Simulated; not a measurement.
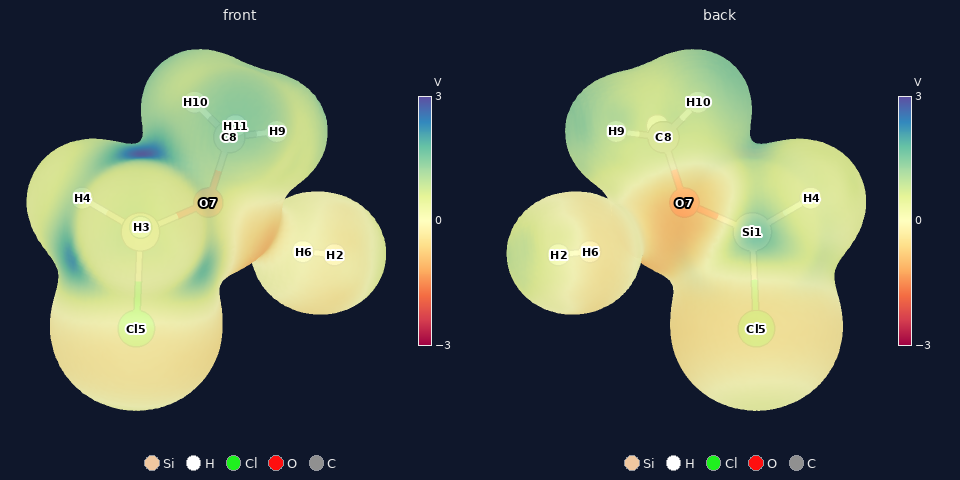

*CH5ClOSi···H2. The molecular electrostatic potential painted on the density surface at 0.004 e/bohr³, seen from the front and from behind; the colour scale runs from red (negative) to blue (positive).*

The product side of a reaction path; geometry: PBE0-D4/def2-TZVP.

The calculation used an electronic-structure code, RKS PBE0-D4/def2-TZVPP.

Input file:

```
crystal:
  periodic: [false, false, false]
  atoms:
    - {symbol: Si, position_ang: [-1.399279, -0.532854, -0.618885]}
    - {symbol: H, position_ang: [2.917343, 1.006188, -1.315916]}
    - {symbol: H, position_ang: [-1.650327, -1.905480, -0.116232]}
    - {symbol: H, position_ang: [-2.511609, 0.372009, -0.240834]}
    - {symbol: Cl, position_ang: [-1.278892, -0.596521, -2.652860]}
    - {symbol: H, position_ang: [2.216642, 0.764937, -1.217686]}
    - {symbol: O, position_ang: [0.032545, 0.034153, -0.080718]}
    - {symbol: C, position_ang: [0.345030, 0.181085, 1.288239]}
    - {symbol: H, position_ang: [1.371464, 0.542082, 1.360989]}
    - {symbol: H, position_ang: [-0.315561, 0.907848, 1.773040]}
    - {symbol: H, position_ang: [0.272644, -0.773447, 1.820763]}
basis:
  gaussian: {orbitals: def2-TZVPP}
hamiltonian: {xc: pbe0, dispersion: d4}
output: {orbitals: {seedname: orbitals}}
```

Run with:

```sh
dft run in.yaml --threads 4 --pin off --events-out ev --progress --plain --max-ram 9574MiB
```

Describe the electrostatic potential map.

The most negative region (about −0.9 V) lies over O7, the most positive (about +2.4 V) over Si1. Cl5 shows a σ-hole: about +0.3 V at the tip opposite its bond, against about −0.4 V on its flanks.

Timing: the PBE0-D4/def2-TZVPP run behind this (11 atoms in its input) took 2.6 s of wall time on 4 threads of Arm Neoverse V1. The host was shared, and the program was a development build.
